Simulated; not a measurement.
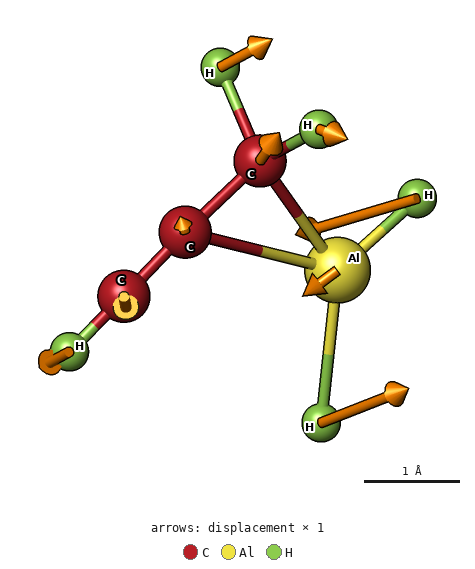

A relaxation of C3H5Al. The starting structure is drawn; orange arrows show the displacements, at their true length. The two geometries are superimposed by the best rigid fit.

A ball-and-stick model, seen at a tilt.



Level of theory: RKS PBE-D4/def2-SVP.

Input file:
```yaml
crystal:
  periodic: [false, false, false]
  atoms:
    - {symbol: C, position_ang: [-0.484638, 1.213543, -0.950694]}
    - {symbol: C, position_ang: [0.150594, 0.630451, -0.560712]}
    - {symbol: C, position_ang: [0.844368, -0.084604, -0.070594]}
    - {symbol: Al, position_ang: [-0.516523, -0.846284, 0.804965]}
    - {symbol: H, position_ang: [-1.031823, 1.733129, -1.300398]}
    - {symbol: H, position_ang: [1.424883, -0.770010, -0.832342]}
    - {symbol: H, position_ang: [1.662219, 0.434783, 0.601279]}
    - {symbol: H, position_ang: [0.121073, -1.716449, 1.310848]}
    - {symbol: H, position_ang: [-2.170153, -0.594559, 0.997647]}
basis:
  gaussian: {orbitals: def2-SVP}
hamiltonian: {xc: pbe, dispersion: d4}
relax: {f_tol: 0.03, max_steps: 250}
```

Command:
```bash
dft run in.yaml --threads 2 --pin off --events-out ev --progress --plain --max-ram 4352MiB
```

> Atoms of which element are displaced furthest, and by how much?

Hydrogen: up to 1.73 Å, against 0.59 Å for carbon.

> Describe the change and its energy.

H8 moves most after the best rigid fit: 1.73 Å. By element the largest moves are H 1.73 Å, C 0.59 Å, Al 0.47 Å. Among the contacts that change: C1–Al4 2.707 → 2.073 Å, C3–Al4 1.789 → 2.319 Å, C1–C3 2.056 → 2.575 Å, Al4–H8 1.191 → 1.594 Å. Among the angles between lasting bonds that change: C1–C2–Al4 118.9° → 70.3°, C2–C1–H5 179.0° → 137.6°, C3–Al4–H9 137.7° → 106.6°. The energy falls by 1649.1 kJ/mol in 27 geometry steps. The largest force component goes from 31 to 0.028 eV/Å.

A run of the calculation behind this (9 atoms in its input) took 36 s on 2 threads of Arm Neoverse V1. The host was shared, and the program was a development build.
